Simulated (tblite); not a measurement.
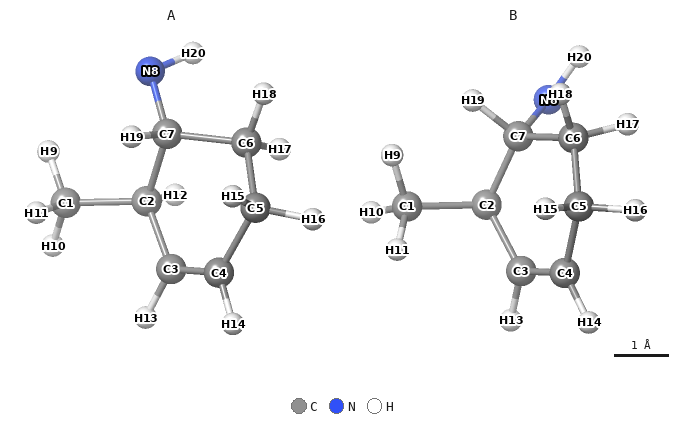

Two geometries of C7H12N (multiplicity 2), drawn at one scale. One is the start of a relaxation, the other its converged end. Style: ball-and-stick. Shown at a tilt.

Method: tblite 0.8.0, GFN2-xTB geometry optimisation, gas phase. 

Which one is relaxed?

Structure A is the relaxed one. The energy falls by 0.966 eV in 154 geometry steps. N8 moves most after the best rigid fit: 1.52 Å. Largest moves by element: N 1.52 Å, H 1.49 Å, C 0.59 Å. Among the contacts that change: C2–C7 1.476 → 1.579 Å, C7–N8 1.455 → 1.388 Å, C6–C7 1.477 → 1.537 Å, N8–H20 1.061 → 1.019 Å. Bond angles that change, for instance: C2–C7–C6 119.1° → 107.4°, C6–C7–N8 108.6° → 116.3°, C7–N8–H20 105.2° → 111.5°. Groups turn about C7–N8 by about 75°, C2–C7 by about 60°, C6–C7 by about 55°. The run took 1.1 s on 1 thread of Arm Neoverse V1 (shared host).
